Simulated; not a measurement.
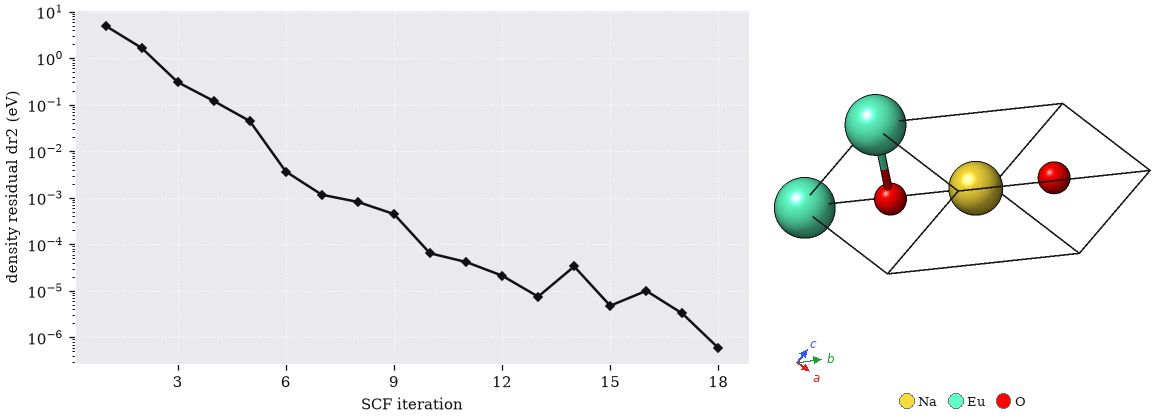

Beside the plot: the structure.

The plot shows the SCF iterations of a calculation: density residual dr2. dr2 is the charge part; the magnetisation has a residual of its own.

System: NaEuO2 (P1, 4 atoms in the cell).
Method: DFT PBE+U, scalar-relativistic, plane waves, PAW; cutoff 420 eV, 8×8×8 k-mesh, Gaussian smearing of 0.05 eV, collinear spins, U = 6 eV on Eu f.

> Did the calculation converge?

It did not finish: the time limit cut it off after 18 iterations. The residual is still falling at the last step (down to 6 × 10⁻⁷). The program keeps the magnetisation out of the quasi-Newton mixer until iteration 7 and then restarts the mixer with it.

> Read the residual at the first and at the last step drawn.

It starts near 5 and ends near 6 × 10⁻⁷ eV.

Timing: the PBE+U single point behind this (4 atoms in its input) was stopped at its time limit after 68 s of wall time on 2 threads of Arm Neoverse V2, with a peak memory of 1 GiB. The host was shared with other jobs. The program was a development build.
